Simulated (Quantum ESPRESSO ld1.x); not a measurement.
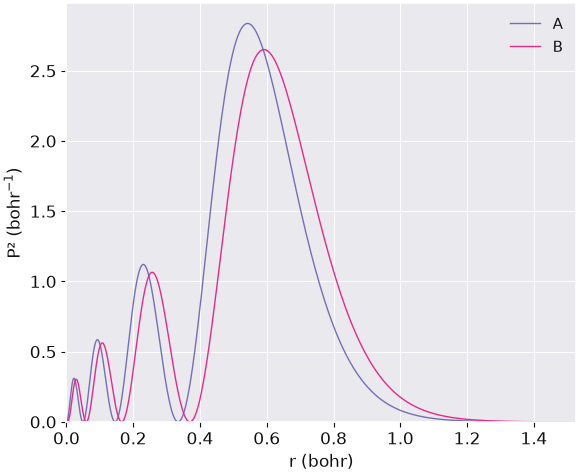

The Am³⁶⁺ ion in the configuration [Xe] 4f3 6s2 (open shells shared over both j by 2j + 1). Theory: Dirac Kohn-Sham, PW91, spin-unpolarised, spherical densities, point nucleus (computed with Quantum ESPRESSO ld1.x 7.5).

The plot shows the radial probability densities P² (large components) of 5p1/2 and 5p3/2.

**Which curve belongs to which orbital?**

A is 5p1/2; B is 5p3/2. 5p1/2: outer maximum at 0.543 bohr, ⟨r⟩ = 0.542 bohr, 3 nodes, eigenvalue −1380 eV; 5p3/2: outer maximum at 0.593 bohr, ⟨r⟩ = 0.587 bohr, 3 nodes, eigenvalue −1267 eV.

Run time: the run behind this took 0.85 s on one thread (processor not recorded).
